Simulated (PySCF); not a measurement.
**Excited-state calculation of C₄H₃BF₂S**

System: C₄H₃BF₂S.
Method: TDDFT LDA/def2-SVPD, vertical, gas phase, core orbitals frozen in the response (PySCF 2.14.0).

The geometry comes from this level: GFN2-xTB. It belongs to a series of runs on one base structure; here: LDA/def2-SVPD; 3 states; grid level 3.

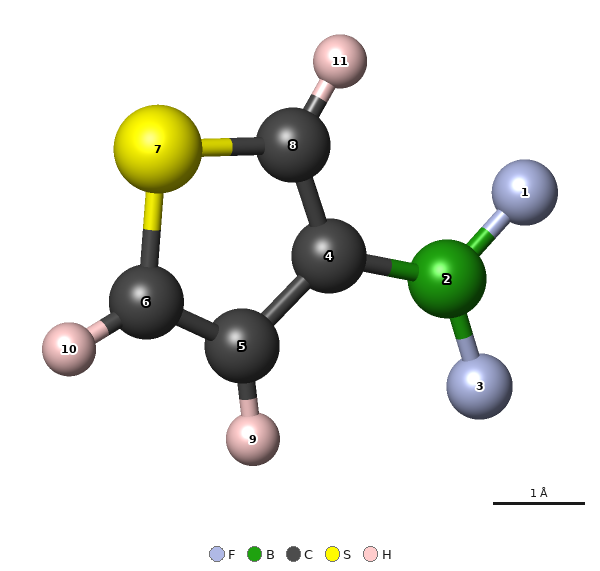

Figure 1. The input geometry (ball-and-stick view, seen at a tilt; atoms are numbered from 1 in the order of the input). Bond lengths as drawn: B–C 1.54 Å, B–F 1.32 Å, C–C 1.35 to 1.43 Å, C–H 1.07 Å and C–S 1.71 to 1.72 Å.

## Results in brief

| quantity | value |
| --- | --- |
| outcome | converged |
| total energy | −772.411752 hartree |
| HOMO | −6.65 eV |
| LUMO | −2.51 eV |
| dipole moment | 2.28 D |
| mean polarisability | 78.15 a.u. |
| lowest excitation | 4.79 eV |
| hardware | 1 CPU thread, shared host |
| wall time | 29 s |
| peak memory | 0.6 GiB |

## Remarks

Settings chosen away from the usual ones: LDA/def2-SVPD; 3 states; grid level 3.

## Input file
```
{"job": {"kind": "uv", "xc": "LDA", "basis": "def2-SVPD", "nstates": 3, "ntriplets": 0, "tda": false, "grid": 3}, "charge": 0, "multiplicity": 1}
F      2.729606     0.997101     0.072667
B      1.901639    -0.033435     0.107975
F      2.502093    -1.203240     0.234596
C      0.372018     0.118876     0.009553
C     -0.563636    -0.960383     0.041865
C     -1.849010    -0.553865    -0.062965
S     -1.974333     1.158221    -0.205145
C     -0.278792     1.321556    -0.122710
H     -0.262342    -1.987251     0.139905
H     -2.739688    -1.149745    -0.066752
H      0.167868     2.294836    -0.174951
```

The first line tells a small driver script what to run in PySCF; the rest is the geometry in Å.

Launch command:
```bash
OMP_NUM_THREADS=1 python <driver script> task.json out
```

## The program's output
```
coarse grid: 11088 points
cycle   1  E = -772.2184382451  dE =  1.099e+00  |g| = 6.817e-01  |ddm| = 7.812e+00
cycle   2  E = -771.9018218576  dE =  3.166e-01  |g| = 1.349e+00  |ddm| = 3.189e+00
cycle   3  E = -772.3111078824  dE = -4.093e-01  |g| = 1.791e-01  |ddm| = 2.621e+00
cycle   4  E = -772.3199143967  dE = -8.807e-03  |g| = 8.408e-02  |ddm| = 5.720e-01
cycle   5  E = -772.3216994554  dE = -1.785e-03  |g| = 2.413e-02  |ddm| = 1.894e-01
cycle   6  E = -772.3218313360  dE = -1.319e-04  |g| = 7.068e-03  |ddm| = 4.210e-02
cycle   7  E = -772.3218437327  dE = -1.240e-05  |g| = 1.083e-03  |ddm| = 2.267e-02
cycle   8  E = -772.3218438158  dE = -8.309e-08  |g| = 9.078e-04  |ddm| = 3.105e-03
final grid: 147352 points
cycle   9  E = -772.4117439352  dE = -7.198e-05  |g| = 5.991e-03  |ddm| = 1.643e-01
cycle  10  E = -772.4117171894  dE =  2.675e-05  |g| = 1.209e-02  |ddm| = 2.594e-02
cycle  11  E = -772.4117498513  dE = -3.266e-05  |g| = 2.540e-03  |ddm| = 1.987e-02
cycle  12  E = -772.4117516841  dE = -1.833e-06  |g| = 5.161e-04  |ddm| = 4.796e-03
cycle  13  E = -772.4117517359  dE = -5.176e-08  |g| = 1.907e-04  |ddm| = 1.288e-03
cycle  14  E = -772.4117517455  dE = -9.644e-09  |g| = 3.587e-05  |ddm| = 3.797e-04
cycle  15  E = -772.4117517458  dE = -2.040e-10  |g| = 2.244e-05  |ddm| = 1.353e-04
```

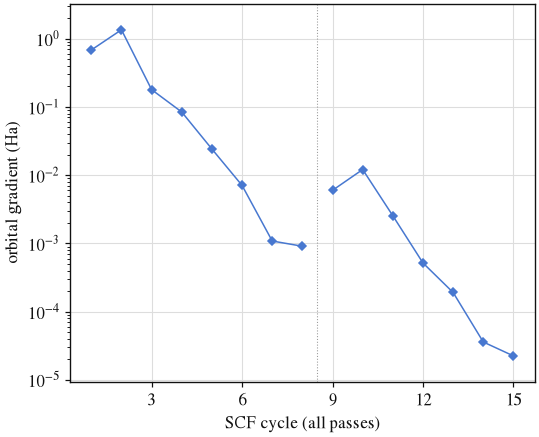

Figure 2. Convergence of the self-consistent field: orbital gradient against the SCF cycle. The dotted line marks the change from a coarse to the final integration grid. The first 8 cycles use a coarse grid, the final grid takes over at cycle 9, and the field converges after 15 cycles in all.

```
converged SCF energy = -772.4117517458

Static polarisability (au): isotropic 78.146, principal 50.019 80.369 104.052

Singlet excitations
state   eV       nm        f      main configurations
  1   4.7926    258.7   0.01453   H->L 0.76, H-1->L 0.13
  2   5.4000    229.6   0.15449   H-1->L 0.70, H->L 0.16
  3   5.9590    208.1   0.00305   H->L+2 1.00
```

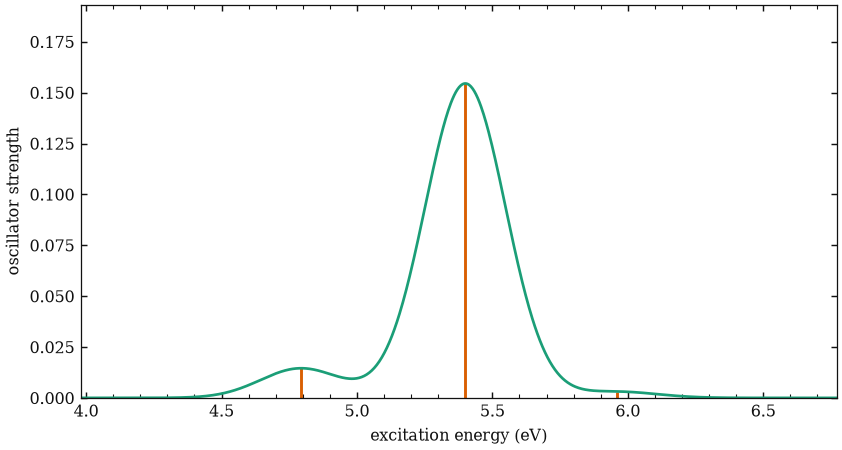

Figure 3. Computed excitations as sticks (degenerate states added up, dark ones marked on the axis), with a Gaussian envelope of 0.35 eV full width at half maximum, scaled to the tallest. Of the 3 states the lowest lies at 4.79 eV (f = 0.015); the strongest line is at 5.40 eV, or 230 nm (f = 0.154).

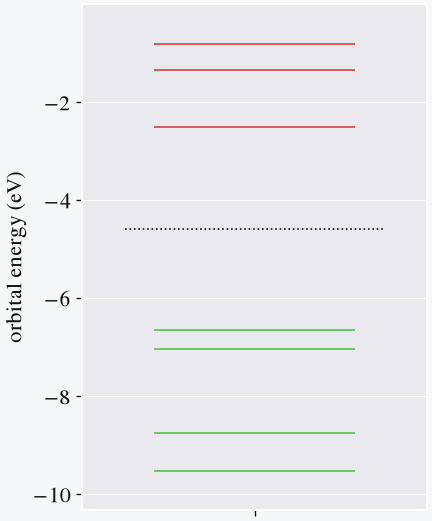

Figure 4. Orbital energies near the frontier; the dotted line parts filled from empty levels, and levels within 0.02 eV of each other stand side by side. Highest filled −6.65 eV, lowest empty −2.51 eV, 4.14 eV apart.

Hardware used: one thread of Intel Xeon Platinum 8488C. The machine was shared with other jobs.
